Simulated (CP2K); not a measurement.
# CH5GaO2 (SMILES [CH3][Ga]([OH])[OH]): GFN2-xTB

Aim: the energy change on altering one bond length of CH5GaO2 at GFN2-xTB, from 2 runs. 

The calculation is run with CP2K 2026.2.

5 further runs of the same task are left out: 2 that didn't finish, 3 set aside as unsound or not needed.

### 1 The structure to begin with

The species is CH5GaO2 (9 atoms), meant as a singlet with charge 0. As SMILES, `[CH3][Ga]([OH])[OH]`. The coordinates come from a PBE0-D4/def2-TZVP relaxation. This is one conformer, not always the lowest.

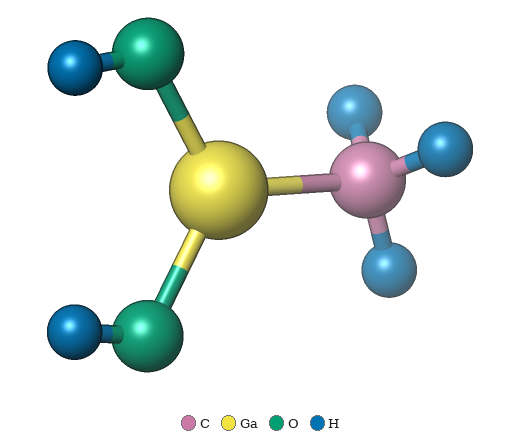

The structure, seen from a chosen angle (carbon pink, gallium yellow, oxygen teal, hydrogen blue).

### 2 A single-point energy at GFN2-xTB

Contents of job.inp:

```
&FORCE_EVAL
  METHOD QUICKSTEP
  &DFT
    &QS
      METHOD XTB
      EPS_DEFAULT 1.0E-10
      &XTB
        GFN_TYPE TBLITE
        &TBLITE
          METHOD GFN2
        &END TBLITE
        CHECK_ATOMIC_CHARGES F
      &END XTB
    &END QS
    &POISSON
      PERIODIC NONE
      POISSON_SOLVER ANALYTIC
    &END POISSON
    &SCF
      SCF_GUESS ATOMIC
      EPS_SCF 1.0E-07
      MAX_SCF 150
      ADDED_MOS 8
      &DIAGONALIZATION
        ALGORITHM STANDARD
      &END DIAGONALIZATION
      &MIXING
        METHOD DIRECT_P_MIXING
        ALPHA 0.4
      &END MIXING
    &END SCF
    &PRINT
      &MOMENTS
        PERIODIC F
        REFERENCE COM
        MAX_MOMENT 1
      &END MOMENTS
      &MO ON
        ENERGIES T
        OCCUPATION_NUMBERS T
        NDIGITS 6
        &EACH
          QS_SCF 0
        &END EACH
        ADD_LAST NUMERIC
      &END MO
      &HIRSHFELD OFF
      &END HIRSHFELD
    &END PRINT
  &END DFT
  &SUBSYS
    &CELL
      ABC 11.8 13.7 14.8
      PERIODIC NONE
    &END CELL
    &COORD
      C      5.910150     8.045400     5.809850
      Ga     5.748350     7.124400     7.510350
      O      6.008550     5.357300     7.638650
      O      5.334950     8.011600     9.010250
      H      6.030450     7.329300     4.997550
      H      6.775950     8.709700     5.827350
      H      5.024050     8.654700     5.626650
      H      5.911850     4.990300     8.519050
      H      5.279950     7.474400     9.802450
    &END COORD
  &END SUBSYS
&END FORCE_EVAL
&GLOBAL
  PROJECT job
  RUN_TYPE ENERGY
  PRINT_LEVEL MEDIUM
&END GLOBAL
```

Launch:

```bash
$ OMP_NUM_THREADS=1 cp2k.psmp job.inp > job.out
```

Output:

```text
CP2K| version string:                                       CP2K version 2026.2
 CP2K| Input file name                                                   job.inp

 GLOBAL| Basis set file name                                           BASIS_SET
 GLOBAL| Potential file name                                           POTENTIAL
 GLOBAL| Coordinate file name                                      __STD_INPUT__
 GLOBAL| Method name                                                        CP2K
 GLOBAL| Project name                                                        job
 GLOBAL| Run type                                                         ENERGY
 GLOBAL| FFT library                                                       FFTW3
 GLOBAL| Diagonalization library                                       ScaLAPACK
 GLOBAL| Global print level                                               MEDIUM
 GLOBAL| Total number of message passing processes                             1
 GLOBAL| Number of threads for this process                                    1
 GLOBAL| CPU model name                     Intel(R) Xeon(R) Processor @ 2.70GHz

 CELL| Volume [angstrom^3]:                                          2392.568000
 CELL| Vector a [angstrom]:      11.800     0.000     0.000   |a| =    11.800000
 CELL| Vector b [angstrom]:       0.000    13.700     0.000   |b| =    13.700000
 CELL| Vector c [angstrom]:       0.000     0.000    14.800   |c| =    14.800000
 CELL| Angle (b,c), alpha [degree]:                                    90.000000
 CELL| Angle (a,c), beta  [degree]:                                    90.000000
 CELL| Angle (a,b), gamma [degree]:                                    90.000000
 CELL| Numerically orthorhombic:                                             YES
 CELL| Periodicity                                                          NONE

 GENERATE|  Preliminary Number of Bonds generated:                             0
 GENERATE|  Achieved consistency in connectivity generation.

                  #####   #####        #     #   #     #       #
                 #     # #     #      #    ##### #     #   # #####  ####
                 #     # #           #       #   ###   #       #   #    #
                 #     #  #####     #        #   #  #  #   #   #   ######
                 #   # #       #   #         #   #   # #   #   #   #
                 #    #  #     #  #          #   #  #  # # #   #    #   #
                  #### #  #####  #           #   ###   ##  #   #     ###

                                   GFN2-xTB
                                 Version 0.0

 xTB| Parameter file                                             xTB1_parameters
 xTB| Basis expansion STO-NG                                                   6
 xTB| Basis expansion STO-NG for Hydrogen                                      4
 xTB| Repulsive pair potential accuracy                               0.1000E-09
 xTB| Repulsive enhancement factor                                      0.000000
 xTB| Halogen interaction potential                                            T
 xTB| Halogen interaction potential cutoff radius                         20.000
 xTB| Nonbonded interactions                                                   F
 xTB| vdW potential type:                                              DFTD3(BJ)
 xTB| D3 Dispersion: Parameter                                         dftd3.dat
 xTB| Huckel constants ks kp kd                        1.850     2.250     2.000
 xTB| Huckel constants ksp k2sh                                  2.080     2.850
 xTB| Mataga-Nishimoto exponent                                            2.000
 xTB| Repulsion potential exponent                                         1.500
 xTB| Coordination number scaling kcn(s) kcn(p) kc     0.006    -0.003    -0.005
 xTB| Electronegativity scaling                                           -0.007
 xTB| Halogen potential scaling kxr kx2                          1.300     0.440
 xTB| SCC mixer:                                                       AUTO
 xTB| tblite accuracy:                                                 1.000E+00
 xTB| tblite SCC mixer damping:                                            0.400
 xTB| tblite SCC mixer iterations:                                           250
 xTB| tblite SCC mixer memory:                                               250
 xTB| tblite SCC mixer solver:                                         GVD
 xTB| tblite SCC mixer omega0:                                         1.000E-02
 xTB| tblite SCC mixer min weight:                                     1.000E+00
 xTB| tblite SCC mixer max weight:                                     1.000E+05
 xTB| tblite SCC mixer weight factor:                                  1.000E-02

 ATOMIC KIND INFORMATION

  1. Atomic kind: C                                     Number of atoms:       1

     Orbital Basis Set                                                 C _STO-4G

       Number of orbital shell sets:                                           2
       Number of orbital shells:                                               2
       Number of primitive Cartesian functions:                                8
       Number of Cartesian basis functions:                                    4
       Number of spherical basis functions:                                    4
       Norm type:                                                              3

     AE Potential information for                                         Carbon
       Gaussian exponent of the core charge distribution:               3.373250
       Electronic configuration (s p d ...):                       2   2   0   0

[... 102 lines left out ...]
 POISSON| Solver                                                        ANALYTIC
 POISSON| Periodicity                                                       NONE

 Extrapolation method: initial_guess

 Number of electrons:                                                         24
 Number of occupied orbitals:                                                 12
 Number of molecular orbitals:                                                26

 Number of orbital functions:                                                 26
 Number of independent orbital functions:                                     26

 SCF WAVEFUNCTION OPTIMIZATION

  Step     Update method      Time    Convergence         Total energy    Change
  ------------------------------------------------------------------------------
     1 TBLite/Diag 0.40E+00    0.0     1.63962323       -13.5330083426 -1.35E+01
     2 TBLite/Diag 0.40E+00    0.0     1.00179763       -14.0729120594 -5.40E-01
     3 TBLite/Diag 0.40E+00    0.0     0.07363784       -14.0737426910 -8.31E-04
     4 TBLite/Diag 0.40E+00    0.0     0.02482680       -14.0747659760 -1.02E-03
     5 TBLite/Diag 0.40E+00    0.0     0.00456134       -14.0748171072 -5.11E-05
     6 TBLite/Diag 0.40E+00    0.0     0.00200912       -14.0748263025 -9.20E-06
     7 TBLite/Diag 0.40E+00    0.0     0.00211336       -14.0748267495 -4.47E-07
     8 TBLite/Diag 0.40E+00    0.0     0.00096562       -14.0748269795 -2.30E-07
     9 TBLite/Diag 0.40E+00    0.0     0.00028699       -14.0748270315 -5.20E-08
    10 TBLite/Diag 0.40E+00    0.0     0.00002630       -14.0748270319 -4.08E-10
    11 TBLite/Diag 0.40E+00    0.0     0.00000326       -14.0748270319 -1.93E-12
    12 TBLite/Diag 0.40E+00    0.0     0.00000666       -14.0748270319  5.23E-12
    13 TBLite/Diag 0.40E+00    0.0     0.00000426       -14.0748270319 -8.83E-12
    14 TBLite/Diag 0.40E+00    0.0     0.00000016       -14.0748270319 -1.24E-14
    15 TBLite/Diag 0.40E+00    0.0     0.00000015       -14.0748270319 -1.60E-14
    16 TBLite/Diag 0.40E+00    0.0     0.00000001       -14.0748270319 -5.33E-15

  *** SCF run converged in    16 steps ***

  Core Hamiltonian energy:                                    -14.24731529792349
  Repulsive potential energy:                                   0.09965374847555
  Electrostatic energy:                                         0.07631584085358
  Self-consistent dispersion energy:                           -0.00348550325546
  Non-self consistent dispersion energy:                        0.00000417993376
  Correction for halogen bonding:                               0.00000000000000
  Electronic entropic energy:                                  -0.00000000000000
  Fermi energy:                                                -0.28141114612414

  Total energy:                                               -14.07482703191607
  Total energy (extrapolated to T->0):                        -14.07482703191607

 MULLIKEN POPULATION ANALYSIS

  # Atom   Element   Kind        Atomic population                    Net charge
       1     C          1                 4.123191                     -0.123191
       2     Ga         2                 2.846903                      0.153097
       3     O          3                 6.468777                     -0.468777
[... 5 lines of this table left out ...]
       9     H          4                 0.683147                      0.316853
 # Total charge                          24.000000                      0.000000

 TB_DIPOLE| Dipole type                                             non-periodic
 TB_DIPOLE| Ref. Point [Bohr]      10.85922656      13.43981749      14.23745606
 TB_DIPOLE| Moment [a.u.]           0.01514013       0.06458682      -0.12728577
 TB_DIPOLE| Moment [Debye]          0.03848238       0.16416331      -0.32352814
 TB_DIPOLE| Derivative [a.u.]       0.00000000       0.00000000       0.00000000

 MO| EIGENVALUES AND OCCUPATION NUMBERS
 MO|
 MO|  Index      Eigenvalue [a.u.]        Eigenvalue [eV]             Occupation
 MO|      1              -0.673965             -18.339517               2.000000
 MO|      2              -0.668390             -18.187829               2.000000
 MO|      3              -0.611343             -16.635487               2.000000
[... 22 lines of this table left out ...]
 MO|     26               1.126532              30.654501               0.000000
 MO| Sum:                                                              24.000000
 MO| E(Fermi):           -0.281411 a.u.         -7.657587 eV
 MO| Band gap:            0.187253 a.u.          5.095404 eV

 ENERGY| Total FORCE_EVAL ( QS ) energy [hartree]            -14.074827031916072

 MEMORY| Estimated peak process memory [MiB]                                 188

 -------------------------------------------------------------------------------
 ----                             MULTIGRID INFO                            ----
 -------------------------------------------------------------------------------
 total grid count     :           930              cutoff [a.u.]            1.00

 -------------------------------------------------------------------------------
 -                                                                             -
 -                                T I M I N G                                  -
 -                                                                             -
 -------------------------------------------------------------------------------
 SUBROUTINE                       CALLS  ASD         SELF TIME        TOTAL TIME
                                MAXIMUM       AVERAGE  MAXIMUM  AVERAGE  MAXIMUM
 CP2K                                 1  1.0    0.005    0.005    0.051    0.051
 qs_energies                          1  2.0    0.000    0.000    0.039    0.039
 scf_env_do_scf                       1  3.0    0.000    0.000    0.035    0.035
 scf_env_do_scf_inner_loop           16  4.0    0.003    0.003    0.035    0.035
 qs_scf_new_mos                      16  5.0    0.000    0.000    0.024    0.024
 calculate_dm_sparse                 17  6.0    0.000    0.000    0.013    0.013
 cp_dbcsr_plus_fm_fm_t               17  7.0    0.000    0.000    0.013    0.013
 dbcsr_multiply_generic              17  8.0    0.001    0.001    0.009    0.009
 copy_dbcsr_to_fm                    33  6.4    0.000    0.000    0.006    0.006
 dbcsr_complete_redistribute         67  8.2    0.002    0.002    0.006    0.006
 eigensolver                         17  6.0    0.000    0.000    0.005    0.005
 make_m2s                            34  9.0    0.000    0.000    0.005    0.005
 qs_ks_update_qs_env                 16  5.0    0.000    0.000    0.005    0.005
 qs_init_subsys                       1  2.0    0.001    0.001    0.005    0.005
 rebuild_ks_matrix                   16  6.0    0.000    0.000    0.005    0.005
 -------------------------------------------------------------------------------

 -------------------------------------------------------------------------------
```

Run time: 1.2 s. Hardware: 1 thread of Intel Xeon at 2.70GHz, shared host; peak memory 0.28 GiB.

(Continued in part 2 of 2.)
